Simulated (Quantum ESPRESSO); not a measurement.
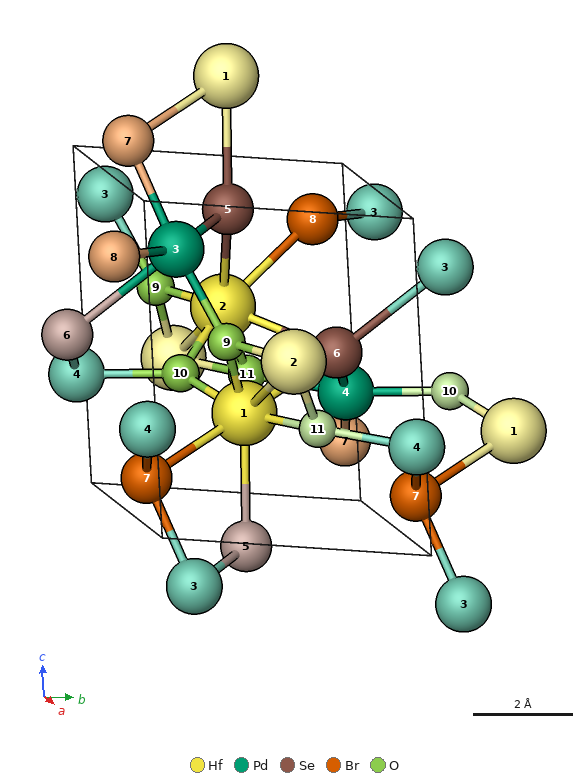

*The input geometry (ball-and-stick view of the cell of the calculation, seen slightly off an axis; neighbours outside the cell are drawn fainter; atoms are numbered from 1 in the order of the input). An atom can appear more than once, as a periodic image.*

## Relaxation of cell and atoms of Hf2Pd2Se2Br2O3 (part 1 of 2)

The run: relaxation of cell and atoms of Hf2Pd2Se2Br2O3 (P1, 11 atoms in the cell). Method and program: Kohn-Sham DFT of a periodic cell, LDA, SSSP 1.3 efficiency PBE, no spin polarisation (Quantum ESPRESSO 7.5).

The structure was built on a prototype by a generator; it need not be a known phase.

Input:
```
&CONTROL
  calculation = 'vc-relax'
  prefix = 'pwscf'
  outdir = './tmp'
  pseudo_dir = './pseudo'
  tprnfor = .true.
  tstress = .true.
  disk_io = 'low'
  nstep = 40
  forc_conv_thr = 0.0004
  etot_conv_thr = 1d-05
/
&SYSTEM
  ibrav = 0
  nat = 11
  ntyp = 5
  ecutwfc = 60
  ecutrho = 440
  nbnd = 67
  input_dft = 'pz'
  occupations = 'smearing'
  smearing = 'fd'
  degauss = 0.00367493
/
&ELECTRONS
  conv_thr = 2.2d-09
  electron_maxstep = 120
  mixing_beta = 0.5
/
&IONS
  ion_dynamics = 'bfgs'
/
&CELL
  cell_dynamics = 'bfgs'
  press = 0
  press_conv_thr = 0.3
/
ATOMIC_SPECIES
Hf   178.4900 Hf-sp.oncvpsp.upf
Pd   106.4200 Pd_ONCV_PBE-1.0.oncvpsp.upf
Se    78.9710 Se_pbe_v1.uspp.F.UPF
Br    79.9040 br_pbe_v1.4.uspp.F.UPF
O     15.9990 O.pbe-n-kjpaw_psl.0.1.UPF
CELL_PARAMETERS angstrom
   5.7607000000    0.0000000000    0.0000000000
  -0.5224700000    5.8472000000    0.0000000000
  -1.4884500000   -0.8866300000    6.6503700000
ATOMIC_POSITIONS crystal
Hf     0.7454000000    0.3960200000    0.3498900000
Hf     0.2876300000    0.4532200000    0.5940100000
Pd     0.9085400000    0.1329400000    0.8484900000
Pd     0.2524900000    0.9032300000    0.3587400000
Se     0.6346900000    0.4035500000    0.9371600000
Se     0.6259700000    0.7817400000    0.5302300000
Br     0.8527300000    0.9908900000    0.1535500000
Br     0.2252600000    0.8208400000    0.8622300000
O      0.9604000000    0.2892500000    0.5902600000
O      0.4323300000    0.2452400000    0.4086400000
O      0.0745700000    0.5830800000    0.3668200000
K_POINTS automatic
3 3 2 0 0 0
```

Run on 4 threads of Arm Neoverse V1, 24 GiB of memory available, shared host.

Command:
```bash
OMP_NUM_THREADS=1 mpirun -n 4 pw.x -in pw.in > pw.out
```

Log:
```
This program is part of the open-source Quantum ESPRESSO suite
     for quantum simulation of materials; please cite
         "P. Giannozzi et al., J. Phys.:Condens. Matter 21 395502 (2009);
         "P. Giannozzi et al., J. Phys.:Condens. Matter 29 465901 (2017);
         "P. Giannozzi et al., J. Chem. Phys. 152 154105 (2020);
          URL
     in publications or presentations arising from this work. More details at

     file O.pbe-n-kjpaw_psl.0.1.UPF: wavefunction(s)  2P renormalized

     IMPORTANT: XC functional enforced from input :
     Exchange-correlation= PZ
                           (   1   1   0   0   0   0   0)
     Any further DFT definition will be discarded
     Please, verify this is what you really want

     Subspace diagonalization in iterative solution of the eigenvalue problem:
     a serial algorithm will be used

     --------------------
     sticks:   dense  smooth     PW     G-vecs:    dense   smooth      PW
     Min        1054     573    156                58910    23713    3375
     Max        1055     574    157                58911    23714    3376
     Sum        4217    2295    625               235641    94855   13503

     Using Slab Decomposition

     bravais-lattice index     =            0
     lattice parameter (alat)  =      10.8861  a.u.
     unit-cell volume          =    1511.7000 (a.u.)^3
     number of atoms/cell      =           11
     number of atomic types    =            5
     number of electrons       =       104.00
     number of Kohn-Sham states=           67
     kinetic-energy cutoff     =      60.0000  Ry
     charge density cutoff     =     440.0000  Ry
     scf convergence threshold =      2.2E-09
     mixing beta               =       0.5000
     number of iterations used =            8  plain     mixing
     energy convergence thresh.=      1.0E-05
     force convergence thresh. =      4.0E-04
     press convergence thresh. =      3.0E-01
     Exchange-correlation= PZ
                           (   1   1   0   0   0   0   0)
     nstep                     =           40

     celldm(1)=  10.886145  celldm(2)=   0.000000  celldm(3)=   0.000000
     celldm(4)=   0.000000  celldm(5)=   0.000000  celldm(6)=   0.000000

     crystal axes: (cart. coord. in units of alat)
               a(1) = (   1.000000   0.000000   0.000000 )
               a(2) = (  -0.090696   1.015016   0.000000 )
               a(3) = (  -0.258380  -0.153910   1.154438 )

     reciprocal axes: (cart. coord. in units 2 pi/alat)
               b(1) = (  1.000000  0.089354  0.235727 )
               b(2) = ( -0.000000  0.985207  0.131348 )
               b(3) = (  0.000000 -0.000000  0.866222 )

     PseudoPot. # 1 for Hf read from file:
     Hf-sp.oncvpsp.upf
     Pseudo is Norm-conserving + core correction, Zval = 12.0
     Generated using ONCVPSP code by D. R. Hamann
     Using radial grid of 1656 points,  8 beta functions with:
                l(1) =   0
                l(2) =   0
                l(3) =   1
                l(4) =   1
                l(5) =   2
                l(6) =   2
                l(7) =   3
                l(8) =   3

     PseudoPot. # 2 for Pd read from file:
     Pd_ONCV_PBE-1.0.oncvpsp.upf
     Pseudo is Norm-conserving, Zval = 18.0
     Generated using ONCVPSP code by D. R. Hamann
     Using radial grid of 1410 points,  6 beta functions with:
                l(1) =   0
                l(2) =   0
                l(3) =   1
                l(4) =   1
                l(5) =   2
                l(6) =   2

     PseudoPot. # 3 for Se read from file:
     Se_pbe_v1.uspp.F.UPF
     Pseudo is Ultrasoft + core correction, Zval =  6.0
     Generated by new atomic code, or converted to UPF format
     Using radial grid of  877 points,  6 beta functions with:
                l(1) =   0
                l(2) =   0
                l(3) =   1
                l(4) =   1
                l(5) =   2
                l(6) =   2
     Q(r) pseudized with  8 coefficients,  rinner =    1.300   1.300   1.300
                                                       1.300   1.300

     PseudoPot. # 4 for Br read from file:
     br_pbe_v1.4.uspp.F.UPF
     Pseudo is Ultrasoft + core correction, Zval =  7.0
     Generated by new atomic code, or converted to UPF format
     Using radial grid of  879 points,  6 beta functions with:
                l(1) =   0
                l(2) =   0
                l(3) =   1
                l(4) =   1
                l(5) =   2
                l(6) =   2
     Q(r) pseudized with  8 coefficients,  rinner =    1.100   1.100   1.100
                                                       1.100   1.100

     PseudoPot. # 5 for O  read from file:
     O.pbe-n-kjpaw_psl.0.1.UPF
     Pseudo is Projector augmented-wave + core cor, Zval =  6.0
     Generated using "atomic" code by A. Dal Corso  v.5.0.99 svn rev. 10869
     Shape of augmentation charge: BESSEL
     Using radial grid of 1095 points,  4 beta functions with:
                l(1) =   0
                l(2) =   0
                l(3) =   1
                l(4) =   1
     Q(r) pseudized with 0 coefficients

     atomic species   valence    mass     pseudopotential
     Hf               12.00   178.49000     Hf( 1.00)
     Pd               18.00   106.42000     Pd( 1.00)
     Se                6.00    78.97100     Se( 1.00)
     Br                7.00    79.90400     Br( 1.00)
     O                 6.00    15.99900     O ( 1.00)

     No symmetry found

   Cartesian axes

     site n.     atom                  positions (alat units)
         1        Hf     tau(   1) = (   0.6190781   0.3481148   0.4039263  )
         2        Hf     tau(   2) = (   0.0930446   0.3686012   0.6857476  )
         3        Pd     tau(   3) = (   0.6772500   0.0043450   0.9795290  )
         4        Pd     tau(   4) = (   0.0778798   0.8615788   0.4141430  )
         5        Se     tau(   5) = (   0.3559463   0.2653711   1.0818930  )
         6        Se     tau(   6) = (   0.4180688   0.7118705   0.6121176  )
         7        Br     tau(   7) = (   0.7231864   0.9821358   0.1772639  )
         8        Br     tau(   8) = (  -0.0719696   0.7004594   0.9953909  )
         9        O      tau(   9) = (   0.7816549   0.2027463   0.6814185  )
        10        O      tau(  10) = (   0.3045034   0.1860286   0.4717495  )
        11        O      tau(  11) = (  -0.0730917   0.5353780   0.4234709  )

     number of k points=    10  Fermi-Dirac smearing, width (Ry)=  0.0037
                       cart. coord. in units 2pi/alat
        k(    1) = (   0.0000000   0.0000000   0.0000000), wk =   0.1111111
        k(    2) = (   0.0000000   0.0000000  -0.4331112), wk =   0.1111111
        k(    3) = (   0.0000000   0.3284022   0.0437827), wk =   0.2222222
        k(    4) = (   0.0000000   0.3284022  -0.3893285), wk =   0.2222222
        k(    5) = (   0.3333333   0.0297846   0.0785758), wk =   0.2222222
        k(    6) = (   0.3333333   0.0297846  -0.3545355), wk =   0.2222222
        k(    7) = (   0.3333333   0.3581868   0.1223585), wk =   0.2222222
        k(    8) = (   0.3333333   0.3581868  -0.3107528), wk =   0.2222222
        k(    9) = (   0.3333333  -0.2986176   0.0347931), wk =   0.2222222
        k(   10) = (   0.3333333  -0.2986176  -0.3983182), wk =   0.2222222

     Dense  grid:   235641 G-vectors     FFT dimensions: (  75,  75,  90)

     Smooth grid:    94855 G-vectors     FFT dimensions: (  54,  60,  72)

     Initial potential from superposition of free atoms

     starting charge     103.9954, renormalised to     104.0000
     Starting wfcs are   68 randomized atomic wfcs
     Checking if some PAW data can be deallocated...

     Self-consistent Calculation

     iteration #  1     ecut=    60.00 Ry     beta= 0.50
     Davidson diagonalization with overlap
     ethr =  1.00E-02,  avg # of iterations =  5.3

     total energy              =   -1032.04026424 Ry
     estimated scf accuracy    <       2.23178627 Ry

     iteration #  2     ecut=    60.00 Ry     beta= 0.50
     Davidson diagonalization with overlap
     ethr =  2.15E-03,  avg # of iterations =  2.7

     total energy              =   -1032.35379189 Ry
     estimated scf accuracy    <       3.80395677 Ry

     iteration #  3     ecut=    60.00 Ry     beta= 0.50
     Davidson diagonalization with overlap
     ethr =  2.15E-03,  avg # of iterations =  2.0

     total energy              =   -1033.01107853 Ry
     estimated scf accuracy    <       0.15862937 Ry

     iteration #  4     ecut=    60.00 Ry     beta= 0.50
     Davidson diagonalization with overlap
     ethr =  1.53E-04,  avg # of iterations =  3.0

     total energy              =   -1033.02681782 Ry
     estimated scf accuracy    <       0.03053580 Ry

     iteration #  5     ecut=    60.00 Ry     beta= 0.50
     Davidson diagonalization with overlap
     ethr =  2.94E-05,  avg # of iterations =  7.5

     total energy              =   -1033.02988356 Ry
     estimated scf accuracy    <       0.00991470 Ry

     iteration #  6     ecut=    60.00 Ry     beta= 0.50
     Davidson diagonalization with overlap
     ethr =  9.53E-06,  avg # of iterations =  3.4

     total energy              =   -1033.03119686 Ry
     estimated scf accuracy    <       0.00598941 Ry

     iteration #  7     ecut=    60.00 Ry     beta= 0.50
     Davidson diagonalization with overlap
     ethr =  5.76E-06,  avg # of iterations =  2.0

     total energy              =   -1033.03208830 Ry
     estimated scf accuracy    <       0.00059633 Ry

     iteration #  8     ecut=    60.00 Ry     beta= 0.50
     Davidson diagonalization with overlap
     ethr =  5.73E-07,  avg # of iterations =  3.1

     total energy              =   -1033.03217791 Ry
     estimated scf accuracy    <       0.00006820 Ry

     iteration #  9     ecut=    60.00 Ry     beta= 0.50
     Davidson diagonalization with overlap
     ethr =  6.56E-08,  avg # of iterations =  5.0

     total energy              =   -1033.03220817 Ry
     estimated scf accuracy    <       0.00001533 Ry

     iteration # 10     ecut=    60.00 Ry     beta= 0.50
     Davidson diagonalization with overlap
     ethr =  1.47E-08,  avg # of iterations =  2.0

     total energy              =   -1033.03221055 Ry
     estimated scf accuracy    <       0.00000115 Ry

[... 234 further cycles ...]
     iteration #  8     ecut=    60.00 Ry     beta= 0.50
     Davidson diagonalization with overlap
     ethr =  2.09E-07,  avg # of iterations =  2.0

     total energy              =   -1033.06257977 Ry
     estimated scf accuracy    <       0.00004171 Ry

     iteration #  9     ecut=    60.00 Ry     beta= 0.50
     Davidson diagonalization with overlap
     ethr =  4.01E-08,  avg # of iterations =  2.0

     total energy              =   -1033.06256583 Ry
     estimated scf accuracy    <       0.00000522 Ry

     iteration # 10     ecut=    60.00 Ry     beta= 0.50
     Davidson diagonalization with overlap
     ethr =  5.02E-09,  avg # of iterations =  2.0

     total energy              =   -1033.06256013 Ry
     estimated scf accuracy    <       0.00000039 Ry

     iteration # 11     ecut=    60.00 Ry     beta= 0.50
     Davidson diagonalization with overlap
     ethr =  3.76E-10,  avg # of iterations =  5.0

     total energy              =   -1033.06255819 Ry
     estimated scf accuracy    <       0.00000013 Ry

     iteration # 12     ecut=    60.00 Ry     beta= 0.50
     Davidson diagonalization with overlap
     ethr =  1.21E-10,  avg # of iterations =  2.0

     total energy              =   -1033.06255715 Ry
     estimated scf accuracy    <       0.00000002 Ry

     iteration # 13     ecut=    60.00 Ry     beta= 0.50
     Davidson diagonalization with overlap
     ethr =  1.69E-11,  avg # of iterations =  2.6

     total energy              =   -1033.06255672 Ry
     estimated scf accuracy    <          3.9E-09 Ry

     iteration # 14     ecut=    60.00 Ry     beta= 0.50
     Davidson diagonalization with overlap
     ethr =  3.76E-12,  avg # of iterations =  2.3

     total energy              =   -1033.06255663 Ry
     estimated scf accuracy    <          7.0E-10 Ry

     iteration # 15     ecut=    60.00 Ry     beta= 0.50
     Davidson diagonalization with overlap
     ethr =  6.72E-13,  avg # of iterations =  2.5

     total energy              =   -1033.06255660 Ry
     estimated scf accuracy    <          2.7E-10 Ry
```

Run time: the LDA cell relaxation behind this (11 atoms in its input) needed 34 min (wall time) on 4 MPI ranks of Arm Neoverse V1. The machine was shared with other jobs.
